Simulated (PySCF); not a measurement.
**Run report: C5H9NSi2, spin–spin coupling calculation**

The run: spin–spin coupling calculation of C5H9NSi2, SMILES [SiH3][SiH2]c1ccncc1. Method and program: revPBE/MINI indirect spin-spin coupling, non-relativistic, gas phase (PySCF 2.14.0).

The geometry comes from this level: GFN2-xTB. Figures and captions count atoms from 1; the log counts them from 0 in places.

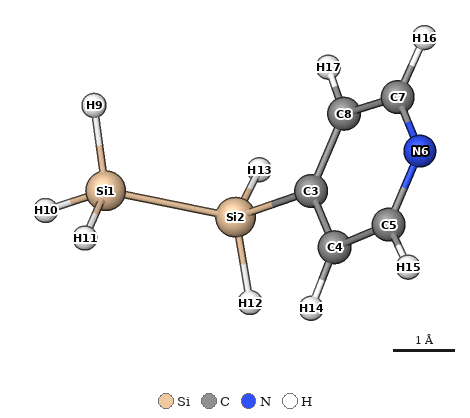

Figure 1. The structure (ball-and-stick view, seen at a tilt; atoms are numbered from 1 in the order of the input). Bond lengths as drawn: C–C 1.38 to 1.39 Å, C–H 1.08 Å, C–N 1.32 Å, C–Si 1.89 Å, H–Si 1.46 to 1.47 Å and Si–Si 2.31 Å.

Input
```
{"job": {"kind": "j", "xc": "revPBE", "basis": "MINI"}, "charge": 0, "multiplicity": 1}
Si     2.886215     0.211404    -0.667062
Si     1.407073    -0.296685     1.039104
C     -0.370538    -0.122878     0.414758
C     -1.043211    -1.185581    -0.182108
C     -2.332430    -0.999313    -0.651779
N     -2.977436     0.152385    -0.570312
C     -2.345069     1.170799    -0.011750
C     -1.056442     1.086327     0.487854
H      2.719286     1.580881    -1.161776
H      4.273991     0.085141    -0.215827
H      2.729256    -0.675914    -1.822948
H      1.528822    -1.671887     1.543998
H      1.516201     0.587503     2.208331
H     -0.566128    -2.150707    -0.274218
H     -2.881668    -1.808199    -1.117218
H     -2.904369     2.096794     0.034870
H     -0.590551     1.951960     0.936172
```

The first line tells a small driver script what to run in PySCF; the rest is the geometry in Å.

Run on 1 CPU thread, shared host.

Run as:
```bash
OMP_NUM_THREADS=1 python <driver script> task.json out
```

Log
```
coarse grid: 15320 points
cycle   1  E = -824.1708161145  dE =  8.709e-01  |g| = 2.687e-01  |ddm| = 6.681e+00
cycle   2  E = -824.1450976801  dE =  2.572e-02  |g| = 4.041e-01  |ddm| = 1.309e+00
cycle   3  E = -824.1995078397  dE = -5.441e-02  |g| = 6.515e-02  |ddm| = 7.018e-01
cycle   4  E = -824.2008953414  dE = -1.388e-03  |g| = 2.173e-02  |ddm| = 1.512e-01
cycle   5  E = -824.2010025834  dE = -1.072e-04  |g| = 1.260e-02  |ddm| = 5.274e-02
cycle   6  E = -824.2010647311  dE = -6.215e-05  |g| = 1.070e-03  |ddm| = 2.308e-02
cycle   7  E = -824.2010650635  dE = -3.324e-07  |g| = 6.165e-04  |ddm| = 3.005e-03
final grid: 139232 points
cycle   8  E = -824.2302347543  dE = -2.186e-05  |g| = 5.556e-03  |ddm| = 3.633e-02
cycle   9  E = -824.2302356134  dE = -8.591e-07  |g| = 5.602e-03  |ddm| = 2.643e-02
cycle  10  E = -824.2302475631  dE = -1.195e-05  |g| = 1.837e-03  |ddm| = 1.360e-02
cycle  11  E = -824.2302486862  dE = -1.123e-06  |g| = 3.033e-04  |ddm| = 3.147e-03
cycle  12  E = -824.2302487206  dE = -3.438e-08  |g| = 6.855e-05  |ddm| = 5.866e-04
cycle  13  E = -824.2302487223  dE = -1.703e-09  |g| = 1.282e-05  |ddm| = 1.539e-04
cycle  14  E = -824.2302487224  dE = -7.140e-11  |g| = 4.546e-06  |ddm| = 3.529e-05
```

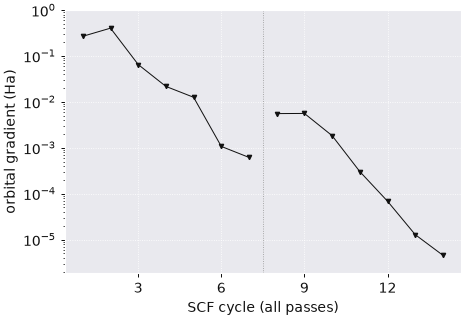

Figure 2. Convergence of the self-consistent field: orbital gradient against the SCF cycle. The dotted line marks the change from a coarse to the final integration grid. The first 7 cycles use a coarse grid, the final grid takes over at cycle 8, and the field converges after 14 cycles in all.

```
converged SCF energy = -824.2302487224

Indirect spin-spin couplings (Hz)
  i      j    bonds     total        FC       PSO       DSO        SD
  0 Si   1 Si   1     21.386    22.685    -2.853     0.035     1.519
  0 Si   2 C    2      0.558     0.464     0.008    -0.014     0.099
  0 Si   3 C    3     -0.788    -0.732     0.006     0.001    -0.063
  0 Si   4 C    4      0.396     0.351     0.001     0.017     0.026
  0 Si   5 N    5      0.265     0.242    -0.017    -0.009     0.049
  0 Si   6 C    4      0.396     0.351     0.001     0.017     0.026
  0 Si   7 C    3     -0.789    -0.733     0.006     0.001    -0.063
  0 Si   8 H    1   -118.485  -119.363     1.347    -0.272    -0.197
  0 Si   9 H    1   -114.064  -114.953     1.349    -0.261    -0.198
  0 Si  10 H    1   -118.434  -119.311     1.346    -0.272    -0.197
  0 Si  11 H    2     -0.666    -0.853     0.074     0.139    -0.026
  0 Si  12 H    2     -0.653    -0.841     0.074     0.139    -0.026
  0 Si  13 H    4      0.200     0.170     0.013    -0.007     0.023
  0 Si  16 H    4      0.199     0.169     0.013    -0.006     0.023
  1 Si   2 C    1    -32.247   -33.262     2.148    -0.132    -1.001
  1 Si   3 C    2     -0.159    -0.056    -0.069    -0.011    -0.023
  1 Si   4 C    3     -2.034    -1.988    -0.019     0.034    -0.062
  1 Si   5 N    4      0.170     0.376    -0.143    -0.016    -0.048
  1 Si   6 C    3     -2.034    -1.988    -0.018     0.034    -0.062
  1 Si   7 C    2     -0.157    -0.054    -0.069    -0.011    -0.023
  1 Si   8 H    2      1.279     1.125     0.075     0.110    -0.031
  1 Si   9 H    2      0.080    -0.056     0.069     0.104    -0.037
  1 Si  10 H    2      1.276     1.123     0.075     0.109    -0.031
  1 Si  11 H    1   -123.593  -124.374     1.385    -0.380    -0.223
  1 Si  12 H    1   -123.641  -124.423     1.385    -0.380    -0.223
  1 Si  13 H    3     -1.970    -1.976     0.078    -0.084     0.012
  1 Si  14 H    4     -0.755    -0.895    -0.016     0.171    -0.015
  1 Si  15 H    4     -0.755    -0.895    -0.016     0.171    -0.015
  1 Si  16 H    3     -1.973    -1.980     0.078    -0.083     0.012
  2 C    3 C    1     28.709    35.044    -6.647     0.311         -
  2 C    4 C    2     -3.101    -3.114    -0.010     0.023         -
  2 C    5 N    3     -2.656    -1.480    -0.349    -0.000    -0.827
  2 C    6 C    2     -3.100    -3.113    -0.010     0.023         -
  2 C    7 C    1     28.713    35.048    -6.647     0.311         -
  2 C    8 H    3     -0.007    -0.144     0.067     0.071         -
  2 C    9 H    3      4.079     4.257     0.066    -0.245         -
  2 C   10 H    3     -0.006    -0.143     0.066     0.071         -
  2 C   11 H    2     -1.441    -1.537     0.061     0.035         -
  2 C   12 H    2     -1.434    -1.530     0.061     0.035         -
  2 C   13 H    2     -1.384    -0.038    -1.249    -0.097         -
  2 C   14 H    3      2.536     3.041    -0.099    -0.407         -
  2 C   15 H    3      2.536     3.041    -0.099    -0.407         -
  2 C   16 H    2     -1.384    -0.038    -1.249    -0.097         -
  3 C    4 C    1     28.363    34.487    -6.412     0.288         -
  3 C    5 N    2      0.413     0.820    -0.466     0.008     0.050
  3 C    6 C    3      7.616     6.985     0.622     0.009         -
  3 C    7 C    2     -2.974    -3.117     0.125     0.018         -
  3 C   11 H    3      1.410     1.325    -0.070     0.155         -
  3 C   12 H    3      3.206     3.488    -0.008    -0.274         -
  3 C   13 H    1     90.934    89.851    -0.152     1.236         -
  3 C   14 H    2      0.692     2.029    -1.103    -0.233         -
  3 C   15 H    4     -1.538    -1.272     0.161    -0.427         -
  3 C   16 H    3      2.772     3.247    -0.039    -0.435         -
  4 C    5 N    1      7.415     2.537     5.311    -0.118    -0.314
  4 C    6 C    2     -3.714    -3.598    -0.088    -0.027         -
  4 C    7 C    3      7.615     6.984     0.622     0.009         -
  4 C    9 H    5     -0.183    -0.008     0.004    -0.178         -
  4 C   11 H    4     -0.352    -0.228    -0.007    -0.117         -
  4 C   13 H    2     -1.951    -0.608    -1.162    -0.182         -
  4 C   14 H    1    101.402   100.082     0.106     1.214         -
  4 C   15 H    3      5.312     5.999    -0.115    -0.571         -
  4 C   16 H    4     -1.062    -0.739     0.091    -0.415         -
  5 N    6 C    1      7.414     2.535     5.311    -0.118    -0.314
  5 N    7 C    2      0.413     0.820    -0.466     0.008     0.050
  5 N   13 H    3      0.470     0.184     0.111     0.190    -0.016
  5 N   14 H    2     -6.444    -7.996     1.449     0.081     0.022
  5 N   15 H    2     -6.445    -7.998     1.450     0.081     0.022
  5 N   16 H    3      0.469     0.184     0.111     0.190    -0.016
  6 C    7 C    1     28.355    34.479    -6.413     0.288         -
  6 C    9 H    5     -0.183    -0.008     0.004    -0.178         -
  6 C   12 H    4     -0.349    -0.225    -0.006    -0.117         -
  6 C   13 H    4     -1.062    -0.738     0.091    -0.415         -
  6 C   14 H    3      5.312     5.998    -0.115    -0.571         -
  6 C   15 H    1    101.391   100.072     0.106     1.214         -
  6 C   16 H    2     -1.953    -0.610    -1.162    -0.182         -
  7 C   11 H    3      3.205     3.486    -0.008    -0.273         -
  7 C   12 H    3      1.413     1.327    -0.070     0.155         -
  7 C   13 H    3      2.773     3.247    -0.039    -0.435         -
  7 C   14 H    4     -1.538    -1.272     0.160    -0.427         -
  7 C   15 H    2      0.688     2.025    -1.104    -0.233         -
  7 C   16 H    1     90.935    89.851    -0.153     1.236         -
  8 H    9 H    2     -7.974    -6.524     0.103    -1.554         -
  8 H   10 H    2     -7.774    -6.379     0.084    -1.480         -
  8 H   11 H    3      7.473     9.074     0.134    -1.736         -
  8 H   12 H    3     -0.660    -0.328     0.007    -0.339         -
  8 H   13 H    5     -0.496     0.003     0.063    -0.562         -
  8 H   14 H    6     -0.448    -0.008     0.085    -0.524         -
  8 H   16 H    5      0.564     0.002    -0.109     0.672         -
  9 H   10 H    2     -7.981    -6.532     0.103    -1.552         -
  9 H   11 H    3     -0.957    -0.608     0.012    -0.361         -
  9 H   12 H    3     -0.962    -0.610     0.012    -0.363         -
  9 H   13 H    5     -0.493     0.022     0.040    -0.556         -
  9 H   14 H    6     -0.499     0.083     0.088    -0.671         -
  9 H   15 H    6     -0.500     0.083     0.088    -0.671         -
  9 H   16 H    5     -0.492     0.024     0.040    -0.557         -
 10 H   11 H    3     -0.653    -0.324     0.007    -0.336         -
 10 H   12 H    3      7.467     9.069     0.134    -1.736         -
 10 H   13 H    5      0.569     0.001    -0.110     0.679         -
 10 H   15 H    6     -0.449    -0.008     0.085    -0.525         -
 10 H   16 H    5     -0.496     0.004     0.064    -0.564         -
 11 H   12 H    2     -6.802    -5.603     0.034    -1.234         -
 11 H   13 H    4      1.014    -0.150    -0.257     1.422         -
 11 H   14 H    5     -0.437    -0.042     0.100    -0.496         -
 11 H   15 H    5     -0.664     0.181     0.158    -1.003         -
 11 H   16 H    4     -0.748     0.351     0.123    -1.222         -
 12 H   13 H    4     -0.746     0.354     0.124    -1.223         -
 12 H   14 H    5     -0.664     0.181     0.158    -1.003         -
 12 H   15 H    5     -0.437    -0.042     0.100    -0.495         -
 12 H   16 H    4      1.014    -0.153    -0.258     1.424         -
 13 H   14 H    3      1.220     1.616    -0.236    -0.159         -
 13 H   15 H    5     -0.790     0.675     0.321    -1.786         -
 13 H   16 H    4     -1.357     0.125     0.289    -1.772         -
 14 H   15 H    4     -2.468    -0.722     0.185    -1.932         -
 14 H   16 H    5     -0.790     0.675     0.321    -1.786         -
 15 H   16 H    3      1.223     1.618    -0.237    -0.158         -
```

Key numbers

| quantity | value |
| --- | --- |
| outcome | converged |
| total energy | −824.230249 hartree |
| HOMO | −7.08 eV |
| LUMO | −3.89 eV |
| dipole moment | 1.61 D |
| wall time | 13 s |
| peak memory | 0.41 GiB |

Notes

Settings chosen away from the usual ones: revPBE/MINI.

Hardware: one thread of Arm Neoverse V1. The machine was shared with other jobs.
